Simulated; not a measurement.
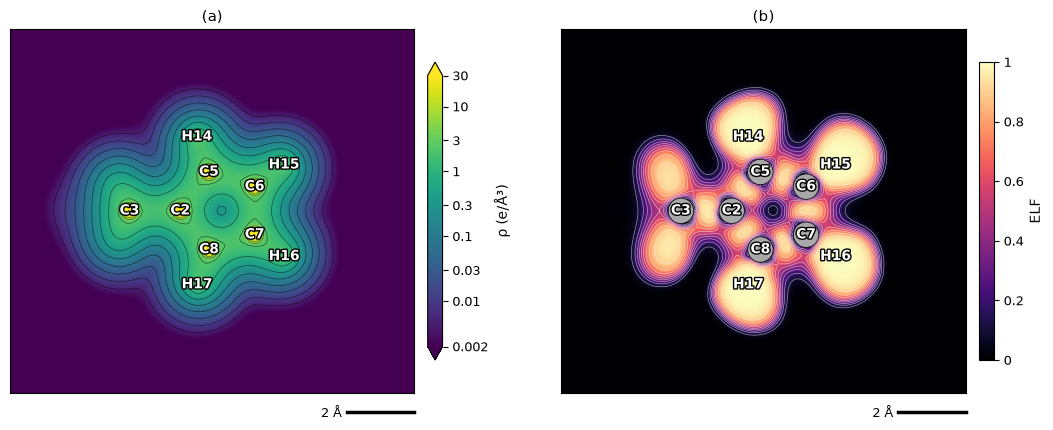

*C₁₀H₁₈HfO₃ (Hf(C5H4Et)(OMe)3). (a) electron density; (b) ELF on the plane of atoms C8, C7 and H16. Grey discs cover the atomic cores in the ELF map.*

Geometry: PBE-D4/def2-SVP; core potentials replace the inner electrons of Hf; not at a stationary point (largest force 0.6 eV/Å).

Method: RKS PBE0-D4/def2-TZVP.

| atom | x (Å) | y (Å) | z (Å) |
| --- | --- | --- | --- |
| Hf | -0.6158 | 0.2407 | -0.8824 |
| C | 0.5834 | -0.2273 | 1.3063 |
| C | 1.9612 | -0.8382 | 1.3079 |
| C | 2.5146 | -1.0481 | 2.7260 |
| C | -0.6605 | -0.9327 | 1.3673 |
| C | -1.7235 | 0.0173 | 1.3948 |
| C | -1.1446 | 1.3222 | 1.3593 |
| C | 0.2715 | 1.1709 | 1.3073 |
| H | 1.9340 | -1.8104 | 0.7710 |
| H | 2.6532 | -0.1894 | 0.7301 |
| H | 1.8573 | -1.7195 | 3.3150 |
| H | 2.5811 | -0.0864 | 3.2741 |
| H | 3.5280 | -1.4979 | 2.7001 |
| H | -0.7712 | -2.0253 | 1.3748 |
| H | -2.7965 | -0.2123 | 1.4244 |
| H | -1.6945 | 2.2722 | 1.3562 |
| H | 1.0067 | 1.9855 | 1.2619 |
| O | 0.8890 | 1.1855 | -1.7000 |
| C | 2.0437 | 1.9359 | -1.8632 |
| H | 2.8135 | 1.3753 | -2.4451 |
| H | 2.5056 | 2.2119 | -0.8829 |
| H | 1.8389 | 2.8863 | -2.4113 |
| O | -2.2358 | 1.0703 | -1.5984 |
| C | -3.4563 | 1.7301 | -1.6240 |
| H | -4.2418 | 1.1110 | -2.1176 |
| H | -3.3869 | 2.6901 | -2.1876 |
| H | -3.8226 | 1.9737 | -0.5965 |
| O | -0.5545 | -1.5685 | -1.6237 |
| C | -0.4848 | -2.9491 | -1.7351 |
| H | 0.4383 | -3.2674 | -2.2745 |
| H | -1.3569 | -3.3560 | -2.2986 |
| H | -0.4737 | -3.4501 | -0.7357 |

Q: Read the bonding off the picture.

A:
- The section cuts through C and H sites.
- C–C (1.43 Å): ρ is about 2 e/Å³ halfway; the ELF peaks at about 0.95 between the atoms (localised, covalent bonding).
- C–H (1.10 Å): the density is about 2 e/Å³ at the midpoint; the ELF climbs to about 1 towards the hydrogen, as it does in any bond to H (an ordinary covalent bond to hydrogen).
- C–C (1.51 Å): ρ at the midpoint is about 1.7 e/Å³; the ELF peaks at about 0.95 between the atoms: a covalent bond.

The PBE0-D4/def2-TZVP single point behind this (32 atoms in its input) took 50 s (wall time) on 4 threads of Intel Xeon at 2.8 GHz. Launch command: `dft run in.yaml --threads 4 --pin off --events-out ev --progress --plain --max-ram 6963MiB`. The host was shared with other jobs. The program was a development build.
